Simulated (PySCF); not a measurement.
**C2H14N2OSi2, a complex of two parts: NMR shifts**

Aim: the NMR shifts of `C[Si](C)(N)[SiH2]N` with `O`.

Computed with PySCF 2.14.0; each step states its level. No surroundings beyond the atoms listed, unless a continuum is named. Atoms count from 0, parts from 1.

## Step 1: Starting point

21 atoms, charge 0, multiplicity 1; geometry: GFN2-xTB, MD frame. Parts: 1 = atoms 0–17, `C[Si](C)(N)[SiH2]N`, charge 0; 2 = atoms 18–20, `O`, charge 0.

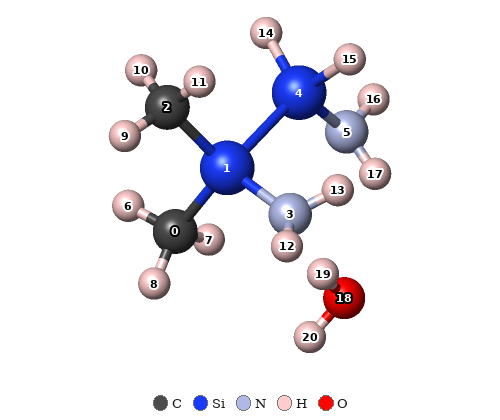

The starting geometry (carbon dark grey, silicon blue, nitrogen light blue, hydrogen pink, oxygen red), atoms numbered.

## Step 2: NMR shieldings: 250 fs

What the job is given:

```
{"job": {"kind": "nmr", "xc": "PBE0", "basis": "pcSseg-1", "pop": false}, "charge": 0, "multiplicity": 1, "parts": [{"atoms": "0-17", "charge": 0, "multiplicity": 1}, {"atoms": "18-20", "charge": 0, "multiplicity": 1}]}
C     -0.971664    -1.058624    -1.210156
Si    -0.685210     0.429041    -0.083662
C     -1.788665     1.872720    -0.512751
N     -0.724267    -0.054815     1.573808
Si     1.626533     1.131120    -0.444178
N      2.909869    -0.068198    -0.502766
H     -1.117890    -0.782023    -2.278678
H     -0.003958    -1.544105    -1.298967
H     -1.703716    -1.839635    -1.067321
H     -2.843485     1.600002    -0.597297
H     -1.472390     2.259772    -1.487654
H     -1.736817     2.587438     0.296899
H     -1.496258    -0.279799     2.234212
H      0.001140     0.353964     2.118805
H      2.086449     1.848479    -1.723349
H      1.762561     2.081522     0.773554
H      3.892006     0.214349    -0.752890
H      2.931683    -0.734756     0.191179
O      1.019496    -2.374320     1.193727
H      0.382949    -1.668087     1.287044
H      0.411110    -3.053925     0.870322
```

Method: GIAO PBE0/pcSseg-1 NMR shielding, non-relativistic, gas phase.

The run is started by

```
$ OMP_NUM_THREADS=1 python cluster_run.py task.json out
```

This one command runs all jobs of the session in turn.

Output:

```text
coarse grid: 17312 points
cycle   1  E = -847.5796041422  dE =  2.200e-01  |g| = 9.260e-01  |ddm| = 3.874e+00
cycle   2  E = -847.4579132035  dE =  1.217e-01  |g| = 1.218e+00  |ddm| = 1.741e+00
cycle   3  E = -847.7521271609  dE = -2.942e-01  |g| = 9.327e-02  |ddm| = 1.126e+00
cycle   4  E = -847.7537562423  dE = -1.629e-03  |g| = 3.709e-02  |ddm| = 1.111e-01
cycle   5  E = -847.7540628335  dE = -3.066e-04  |g| = 7.444e-03  |ddm| = 3.682e-02
cycle   6  E = -847.7540734683  dE = -1.063e-05  |g| = 2.880e-03  |ddm| = 9.613e-03
cycle   7  E = -847.7540752203  dE = -1.752e-06  |g| = 4.774e-04  |ddm| = 2.722e-03
final grid: 154672 points
cycle   8  E = -847.7961979402  dE = -3.821e-05  |g| = 9.652e-03  |ddm| = 2.873e-02
cycle   9  E = -847.7961847539  dE =  1.319e-05  |g| = 1.249e-02  |ddm| = 1.752e-02
cycle  10  E = -847.7962185126  dE = -3.376e-05  |g| = 9.842e-04  |ddm| = 9.962e-03
cycle  11  E = -847.7962187073  dE = -1.948e-07  |g| = 2.737e-04  |ddm| = 1.087e-03
cycle  12  E = -847.7962187240  dE = -1.667e-08  |g| = 5.082e-05  |ddm| = 2.808e-04
cycle  13  E = -847.7962187246  dE = -5.739e-10  |g| = 1.731e-05  |ddm| = 7.524e-05
converged SCF energy = -847.7962187246

GIAO shielding tensors (ppm)
atom      isotropic    diamagn.    paramagn.     s11        s22        s33       span
  0 C      189.410     256.699     -67.289    175.555    196.175    196.500     20.945
  1 Si     352.700     881.419    -528.719    321.877    364.221    372.002     50.125
  2 C      182.944     255.969     -73.026    170.601    184.542    193.688     23.087
  3 N      242.609     320.871     -78.263    227.847    244.231    255.748     27.902
  4 Si     393.186     879.563    -486.377    313.780    401.417    464.361    150.581
  5 N      263.301     318.259     -54.958    218.914    258.895    312.094     93.180
  6 H       31.368      31.731      -0.363     27.064     28.211     38.828     11.764
  7 H       30.801      34.850      -4.049     26.264     29.648     36.490     10.226
  8 H       31.664      32.341      -0.677     27.382     28.632     38.978     11.597
  9 H       30.988      30.134       0.854     27.082     28.593     37.289     10.207
 10 H       31.381      30.856       0.525     26.882     29.308     37.953     11.071
 11 H       31.526      30.873       0.653     27.233     29.386     37.958     10.726
 12 H       29.827      30.531      -0.704     23.511     25.063     40.907     17.396
 13 H       31.348      34.525      -3.177     24.373     27.979     41.691     17.318
 14 H       25.809      28.722      -2.912     21.999     25.000     30.429      8.430
 15 H       25.831      29.179      -3.348     21.715     25.357     30.421      8.706
 16 H       30.273      27.541       2.732     22.362     26.532     41.924     19.563
 17 H       32.963      35.111      -2.148     23.366     30.069     45.454     22.089
 18 O      315.291     389.648     -74.356    290.255    302.526    353.093     62.837
 19 H       28.107      34.239      -6.132     17.324     17.803     49.194     31.870
 20 H       31.476      32.196      -0.719     23.885     27.689     42.856     18.971

== part 1 alone, relaxed ==
coarse grid: 14984 points
cycle   1  E = -771.3395920678  dE =  2.489e-01  |g| = 6.872e-01  |ddm| = 3.654e+00
cycle   2  E = -771.2743500973  dE =  6.524e-02  |g| = 8.737e-01  |ddm| = 1.322e+00
cycle   3  E = -771.4464697585  dE = -1.721e-01  |g| = 7.660e-02  |ddm| = 8.334e-01
cycle   4  E = -771.4477096667  dE = -1.240e-03  |g| = 2.877e-02  |ddm| = 9.818e-02
cycle   5  E = -771.4479042871  dE = -1.946e-04  |g| = 4.627e-03  |ddm| = 2.726e-02
cycle   6  E = -771.4479101836  dE = -5.896e-06  |g| = 1.183e-03  |ddm| = 7.349e-03
final grid: 132720 points
cycle   7  E = -771.4748090388  dE = -2.552e-05  |g| = 9.344e-03  |ddm| = 2.141e-02
cycle   8  E = -771.4747968805  dE =  1.216e-05  |g| = 1.200e-02  |ddm| = 1.725e-02
cycle   9  E = -771.4748287704  dE = -3.189e-05  |g| = 8.107e-04  |ddm| = 9.795e-03
cycle  10  E = -771.4748289107  dE = -1.402e-07  |g| = 2.350e-04  |ddm| = 9.476e-04
cycle  11  E = -771.4748289233  dE = -1.260e-08  |g| = 3.559e-05  |ddm| = 2.223e-04
cycle  12  E = -771.4748289235  dE = -2.628e-10  |g| = 1.104e-05  |ddm| = 5.445e-05
converged SCF energy = -771.4748289235

GIAO shielding tensors (ppm)
atom      isotropic    diamagn.    paramagn.     s11        s22        s33       span
  0 C      185.385     254.367     -68.982    176.909    185.635    193.611     16.703
  1 Si     363.743     880.796    -517.053    326.885    366.989    397.356     70.470
  2 C      179.652     255.996     -76.344    169.403    178.301    191.252     21.849
  3 N      251.800     318.838     -67.039    224.746    254.280    276.372     51.626
  4 Si     406.419     880.469    -474.050    365.084    384.271    469.903    104.819
  5 N      274.000     316.373     -42.373    236.844    261.736    323.420     86.576
  6 H       31.784      31.599       0.185     27.835     28.761     38.755     10.919
  7 H       31.426      31.619      -0.193     27.074     28.727     38.477     11.403
  8 H       31.436      31.223       0.213     27.469     29.255     37.584     10.116
  9 H       31.856      31.990      -0.134     28.047     29.051     38.471     10.425
 10 H       31.430      32.097      -0.667     27.357     29.278     37.654     10.298
 11 H       31.562      31.433       0.130     27.663     29.330     37.694     10.031
 12 H       31.531      31.933      -0.401     24.050     27.995     42.549     18.499
 13 H       31.489      33.013      -1.523     23.895     27.901     42.672     18.777
 14 H       26.795      29.920      -3.125     22.956     25.410     32.018      9.062
 15 H       26.960      30.069      -3.109     24.103     25.479     31.297      7.193
 16 H       31.890      28.686       3.204     23.271     27.493     44.907     21.636
 17 H       31.930      32.442      -0.512     23.201     30.233     42.355     19.154

== part 2 alone, relaxed ==
coarse grid: 2328 points
cycle   1  E = -76.2434199678  dE = -2.822e-03  |g| = 6.485e-01  |ddm| = 1.204e+00
cycle   2  E = -76.1930672119  dE =  5.035e-02  |g| = 8.513e-01  |ddm| = 7.416e-01
cycle   3  E = -76.3169823911  dE = -1.239e-01  |g| = 2.341e-02  |ddm| = 4.312e-01
cycle   4  E = -76.3170719318  dE = -8.954e-05  |g| = 2.852e-03  |ddm| = 1.038e-02
cycle   5  E = -76.3170730901  dE = -1.158e-06  |g| = 3.159e-04  |ddm| = 1.258e-03
final grid: 21952 points
cycle   6  E = -76.3318731529  dE = -7.155e-06  |g| = 2.965e-03  |ddm| = 6.089e-03
cycle   7  E = -76.3318722197  dE =  9.332e-07  |g| = 3.763e-03  |ddm| = 3.073e-03
cycle   8  E = -76.3318744849  dE = -2.265e-06  |g| = 9.260e-05  |ddm| = 1.755e-03
cycle   9  E = -76.3318744865  dE = -1.559e-09  |g| = 5.389e-06  |ddm| = 5.417e-05
cycle  10  E = -76.3318744865  dE = -6.324e-12  |g| = 7.855e-07  |ddm| = 3.917e-06
converged SCF energy = -76.3318744865

GIAO shielding tensors (ppm)
atom      isotropic    diamagn.    paramagn.     s11        s22        s33       span
  0 O      336.092     384.128     -48.036    311.417    340.236    356.623     45.206
  1 H       30.859      30.791       0.068     23.645     25.078     43.855     20.209
  2 H       30.862      30.796       0.066     23.647     25.079     43.859     20.212
```

Run time: 82 s. Hardware: 1 thread of Arm Neoverse N1, shared host; peak memory 0.92 GiB.

The references, computed at this level on geometries of the same kind, shield at (ppm): ¹H TMS 31.72, ¹³C TMS 186.9, ²⁹Si TMS 349.2, ¹⁵N NH3 267.7, ¹⁷O H2O 336.1. Their shielding less the atom's gives the shift. The references are single molecules in the gas phase, so shifts against H2O, NH3, PH3, H3PO4 or CFCl3 are not on the usual liquid scales and can be off by tens of ppm. Each atom is listed at this fixed geometry, with no averaging over motion; a spectrum would average atoms that exchange fast.

```
atoms                            environment  σ (ppm)  δ (ppm)
   C2               carbon bonded to Si, 3 H    182.9      4.0
   C0               carbon bonded to Si, 3 H    189.4     -2.5
  H14  hydrogen on a silicon bonded to N, Si    25.81     5.91
  H15  hydrogen on a silicon bonded to N, Si    25.83     5.89
  H19                  hydrogen on an oxygen    28.11     3.61
  H12    hydrogen on a nitrogen bonded to Si    29.83     1.89
  H16    hydrogen on a nitrogen bonded to Si    30.27     1.44
   H7      hydrogen on a carbon bonded to Si    30.80     0.92
   H9      hydrogen on a carbon bonded to Si    30.99     0.73
  H13    hydrogen on a nitrogen bonded to Si    31.35     0.37
   H6      hydrogen on a carbon bonded to Si    31.37     0.35
  H10      hydrogen on a carbon bonded to Si    31.38     0.34
  H20                  hydrogen on an oxygen    31.48     0.24
  H11      hydrogen on a carbon bonded to Si    31.53     0.19
   H8      hydrogen on a carbon bonded to Si    31.66     0.05
  H17    hydrogen on a nitrogen bonded to Si    32.96    -1.25
  Si1           silicon bonded to 2 C, N, Si    352.7     -3.5
  Si4           silicon bonded to N, Si, 2 H    393.2    -44.0
   N3             nitrogen bonded to Si, 2 H    242.6     25.1
   N5             nitrogen bonded to Si, 2 H    263.3      4.4
  O18                   oxygen bonded to 2 H    315.3     20.8
```

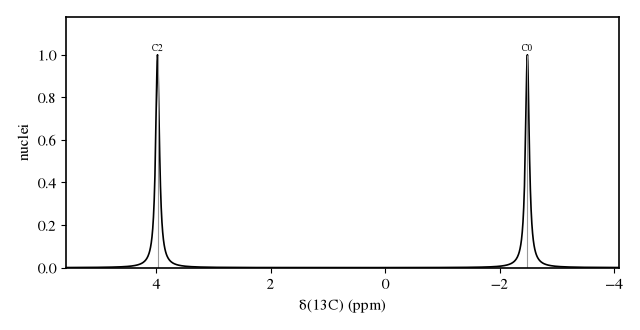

¹³C lines at the computed shifts, without couplings. Lines are broadened to a width of 0.08 ppm (Lorentzian).

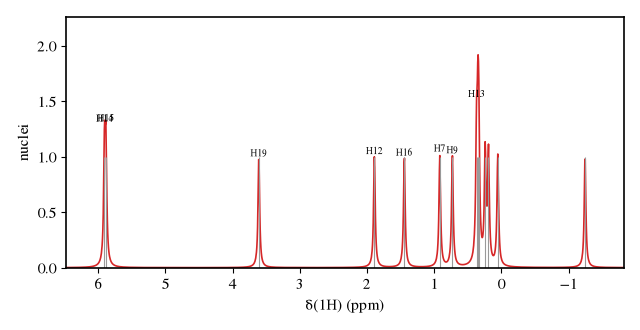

¹H lines at the computed shifts, without couplings. Lines are broadened to a width of 0.03 ppm (Lorentzian).

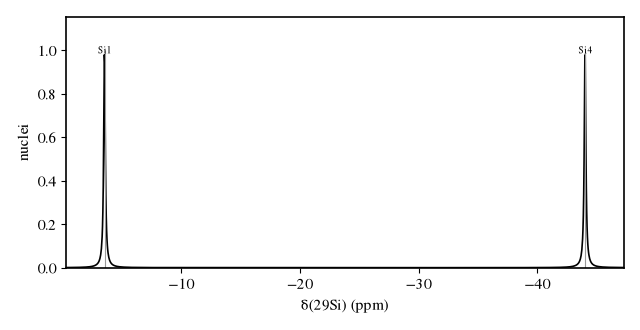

²⁹Si lines at the computed shifts, without couplings. Lines are broadened to a width of 0.16 ppm (Lorentzian).

## Step 3: Shielding tensors: 400 fs

What the job is given:

```
{"job": {"kind": "nmr", "xc": "PBE0", "basis": "pcSseg-1", "pop": false}, "charge": 0, "multiplicity": 1, "parts": [{"atoms": "0-17", "charge": 0, "multiplicity": 1}, {"atoms": "18-20", "charge": 0, "multiplicity": 1}]}
C     -1.047346    -0.935343    -1.520796
Si    -0.463532     0.520773    -0.372734
C     -1.204191     2.200619    -0.919423
N     -0.892089     0.042949     1.271215
Si     1.916680     0.599199    -0.592344
N      2.733998    -0.952115    -0.759337
H     -1.167200    -0.670134    -2.602526
H     -0.411245    -1.818115    -1.472792
H     -2.091662    -1.311104    -1.273115
H     -1.634537     2.771035    -0.133501
H     -1.946770     1.982346    -1.769025
H     -0.363848     2.732397    -1.432183
H     -1.839567    -0.072625     1.554061
H     -0.411951     0.436201     2.027247
H      2.465119     1.479327    -1.631233
H      2.441186     1.359255     0.620003
H      3.653762    -1.011854    -1.059259
H      2.509574    -1.606368     0.016421
O      1.230908    -2.499743     1.734170
H      0.829435    -2.184992     0.956010
H      0.648610    -2.051698     2.361357
```

With the program's defaults for keys left out, this is: GIAO PBE0/pcSseg-1 NMR shielding, non-relativistic, gas phase.

Output:

```text
coarse grid: 17312 points
cycle   1  E = -847.5853834666  dE =  1.253e-01  |g| = 9.107e-01  |ddm| = 3.845e+00
cycle   2  E = -847.4703685850  dE =  1.150e-01  |g| = 1.193e+00  |ddm| = 1.523e+00
cycle   3  E = -847.7515183993  dE = -2.811e-01  |g| = 7.367e-02  |ddm| = 9.474e-01
cycle   4  E = -847.7525283478  dE = -1.010e-03  |g| = 3.481e-02  |ddm| = 9.800e-02
cycle   5  E = -847.7528106035  dE = -2.823e-04  |g| = 6.880e-03  |ddm| = 3.430e-02
cycle   6  E = -847.7528199344  dE = -9.331e-06  |g| = 2.533e-03  |ddm| = 8.484e-03
final grid: 154672 points
cycle   7  E = -847.7959657701  dE = -3.776e-05  |g| = 6.924e-03  |ddm| = 2.653e-02
cycle   8  E = -847.7959595978  dE =  6.172e-06  |g| = 8.749e-03  |ddm| = 1.225e-02
cycle   9  E = -847.7959765896  dE = -1.699e-05  |g| = 6.244e-04  |ddm| = 6.901e-03
cycle  10  E = -847.7959766578  dE = -6.820e-08  |g| = 2.793e-04  |ddm| = 8.149e-04
cycle  11  E = -847.7959766762  dE = -1.842e-08  |g| = 4.105e-05  |ddm| = 2.662e-04
cycle  12  E = -847.7959766766  dE = -3.506e-10  |g| = 8.166e-06  |ddm| = 5.053e-05
converged SCF energy = -847.7959766766

GIAO shielding tensors (ppm)
atom      isotropic    diamagn.    paramagn.     s11        s22        s33       span
  0 C      180.179     253.884     -73.705    165.771    185.784    188.982     23.211
  1 Si     354.463     881.657    -527.194    325.542    349.400    388.446     62.904
  2 C      179.629     257.920     -78.292    164.660    182.051    192.175     27.516
  3 N      251.839     320.432     -68.593    229.339    259.060    267.117     37.778
  4 Si     407.004     880.917    -473.913    343.077    382.705    495.231    152.155
  5 N      275.003     320.291     -45.288    229.526    268.377    327.105     97.579
  6 H       30.835      30.411       0.424     27.003     27.586     37.915     10.912
  7 H       30.808      32.798      -1.990     26.046     29.555     36.822     10.775
  8 H       30.219      30.424      -0.205     26.418     27.766     36.472     10.054
  9 H       31.823      31.748       0.075     27.565     29.417     38.487     10.922
 10 H       29.782      29.291       0.492     25.260     28.483     35.604     10.343
 11 H       30.561      30.715      -0.154     25.572     29.708     36.402     10.830
 12 H       31.902      33.755      -1.853     24.779     27.630     43.296     18.517
 13 H       32.501      36.103      -3.602     26.010     27.624     43.870     17.861
 14 H       26.886      30.066      -3.180     23.627     25.801     31.231      7.604
 15 H       26.337      30.272      -3.935     22.477     25.405     31.129      8.652
 16 H       32.698      30.864       1.834     24.259     27.406     46.429     22.170
 17 H       30.556      31.785      -1.229     20.115     27.712     43.842     23.727
 18 O      323.983     391.064     -67.081    290.852    324.500    356.597     65.745
 19 H       32.329      38.771      -6.442     23.925     26.477     46.584     22.659
 20 H       30.760      33.529      -2.768     21.591     28.029     42.661     21.070
```

It took 49 s on 1 thread of Arm Neoverse N1, shared host; peak memory 0.92 GiB.

In short: δ C2 7.3, C0 6.7, Si1 -5.3, Si4 -57.8, H15 5.38, H14 4.83 ppm.

## Step 4: NMR shieldings: 550 fs

What the job is given:

```
{"job": {"kind": "nmr", "xc": "PBE0", "basis": "pcSseg-1", "pop": false}, "charge": 0, "multiplicity": 1, "parts": [{"atoms": "0-17", "charge": 0, "multiplicity": 1}, {"atoms": "18-20", "charge": 0, "multiplicity": 1}]}
C     -1.574123    -0.624142    -1.630806
Si    -0.429858     0.439709    -0.636399
C     -0.924722     2.209862    -1.169510
N     -0.959153    -0.112941     0.973489
Si     1.888284     0.134819    -0.640788
N      2.240301    -1.503461    -1.034920
H     -1.360619    -0.747578    -2.719228
H     -1.516028    -1.610421    -1.215056
H     -2.668075    -0.421875    -1.651214
H     -0.557934     3.059212    -0.577965
H     -1.979698     2.237967    -1.171129
H     -0.434037     2.326102    -2.100250
H     -1.969930    -0.015005     1.208108
H     -0.388194     0.109611     1.790414
H      2.564621     1.150250    -1.487719
H      2.478721     0.389743     0.667861
H      3.042903    -1.823057    -1.590156
H      1.502192    -2.143921    -1.114431
O      0.122967    -2.492184     1.922935
H     -0.308237    -1.784810     1.348437
H      1.046986    -2.437335     1.687524
```

Level: GIAO PBE0/pcSseg-1 NMR shielding, non-relativistic, gas phase.

Output:

```text
coarse grid: 17312 points
cycle   1  E = -847.5807283198  dE =  2.674e-01  |g| = 9.354e-01  |ddm| = 3.860e+00
cycle   2  E = -847.4509197587  dE =  1.298e-01  |g| = 1.241e+00  |ddm| = 1.665e+00
cycle   3  E = -847.7574587972  dE = -3.065e-01  |g| = 8.020e-02  |ddm| = 1.068e+00
cycle   4  E = -847.7585638979  dE = -1.105e-03  |g| = 3.656e-02  |ddm| = 9.077e-02
cycle   5  E = -847.7588596301  dE = -2.957e-04  |g| = 6.772e-03  |ddm| = 3.353e-02
cycle   6  E = -847.7588699667  dE = -1.034e-05  |g| = 2.534e-03  |ddm| = 9.393e-03
cycle   7  E = -847.7588712799  dE = -1.313e-06  |g| = 6.150e-04  |ddm| = 2.437e-03
final grid: 154672 points
cycle   8  E = -847.7993677720  dE = -4.511e-05  |g| = 9.503e-03  |ddm| = 3.235e-02
cycle   9  E = -847.7993530044  dE =  1.477e-05  |g| = 1.272e-02  |ddm| = 1.686e-02
cycle  10  E = -847.7993874447  dE = -3.444e-05  |g| = 9.656e-04  |ddm| = 9.769e-03
cycle  11  E = -847.7993876289  dE = -1.843e-07  |g| = 2.915e-04  |ddm| = 9.792e-04
cycle  12  E = -847.7993876484  dE = -1.953e-08  |g| = 6.734e-05  |ddm| = 3.340e-04
cycle  13  E = -847.7993876494  dE = -9.295e-10  |g| = 2.631e-05  |ddm| = 8.619e-05
converged SCF energy = -847.7993876494

GIAO shielding tensors (ppm)
atom      isotropic    diamagn.    paramagn.     s11        s22        s33       span
  0 C      185.932     254.735     -68.804    174.261    186.274    197.260     22.999
  1 Si     355.409     881.719    -526.310    310.100    347.956    408.169     98.069
  2 C      181.941     256.400     -74.459    174.197    178.070    193.558     19.361
  3 N      219.116     322.347    -103.231    203.931    216.291    237.127     33.196
  4 Si     404.493     880.831    -476.338    358.468    381.786    473.225    114.757
  5 N      281.545     318.566     -37.021    238.719    268.355    337.560     98.841
  6 H       30.947      30.309       0.638     26.590     27.695     38.555     11.965
  7 H       31.804      33.630      -1.826     26.927     30.327     38.159     11.232
  8 H       30.530      30.587      -0.057     26.970     27.555     37.065     10.095
  9 H       31.230      31.564      -0.334     27.303     28.149     38.239     10.936
 10 H       32.123      32.213      -0.090     27.395     30.872     38.103     10.708
 11 H       32.420      31.963       0.456     28.257     30.386     38.616     10.358
 12 H       29.810      32.022      -2.212     23.298     27.233     38.899     15.601
 13 H       30.608      34.343      -3.736     25.691     26.036     40.096     14.406
 14 H       26.553      29.699      -3.146     23.701     25.206     30.752      7.051
 15 H       26.820      31.224      -4.404     23.605     25.168     31.687      8.083
 16 H       31.298      28.034       3.264     22.872     26.470     44.551     21.680
 17 H       32.809      35.138      -2.328     24.129     30.542     43.757     19.628
 18 O      306.603     391.048     -84.446    279.056    289.319    351.433     72.378
 19 H       24.999      30.780      -5.781     12.617     15.057     47.323     34.706
 20 H       31.341      33.883      -2.542     23.232     28.653     42.139     18.907
```

It took 50 s on 1 thread of Arm Neoverse N1, shared host; peak memory 0.96 GiB.

In short: δ C2 5.0, C0 1.0, Si1 -6.3, Si4 -55.3, H19 6.72, H14 5.16 ppm.

(Continued in part 2 of 2.)
